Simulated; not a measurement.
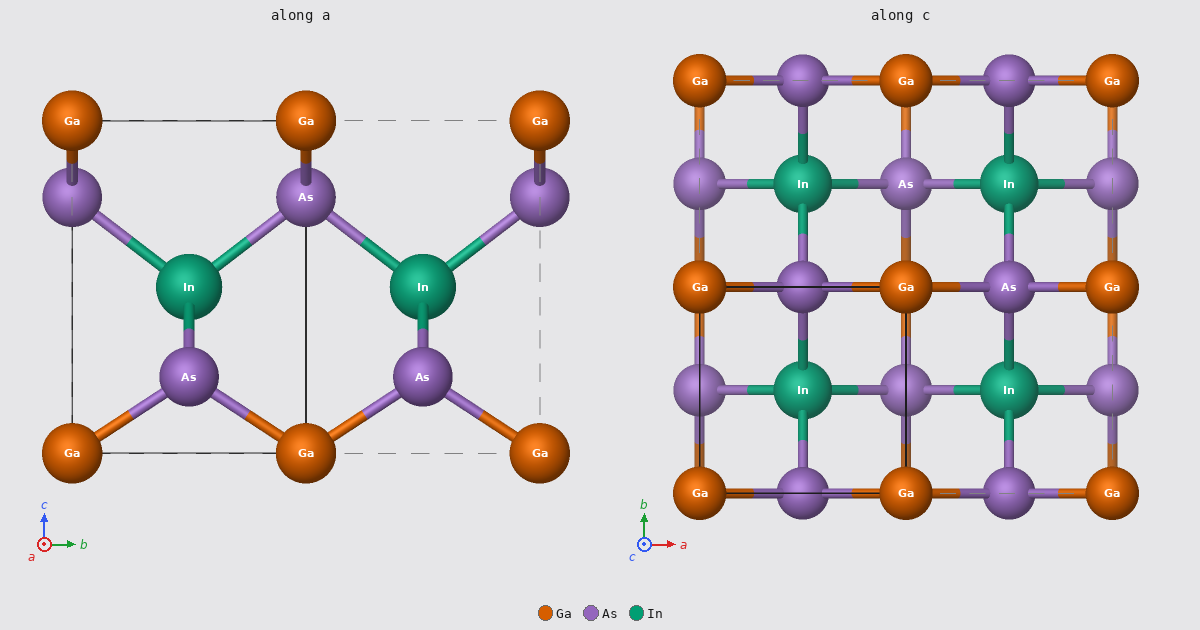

Shown here is a ball-and-stick view of the crystal, taken along the a axis and along the c axis. The conventional unit cell (solid box) is repeated to 2×2×1 cells.

InGaAs2, space group P-4m2 (No. 115), a = 4.16 Å, b = 4.16 Å, c = 5.91 Å, α = 90.00°, β = 90.00°, γ = 90.00°.

Computational set-up: unnamed code, difference of finished runs, DFT, r2SCAN, plane waves, PAW, an energy cutoff of 500 eV.

Predict the gap.

A semiconductor at this level, with a gap of 0.30 eV.

The structure comes from a structure type filled with these elements by a generator (whether the compound takes this form wasn't checked). Earlier steps of the study may have refined or changed the cell and positions. A calculation with the program used it as input.
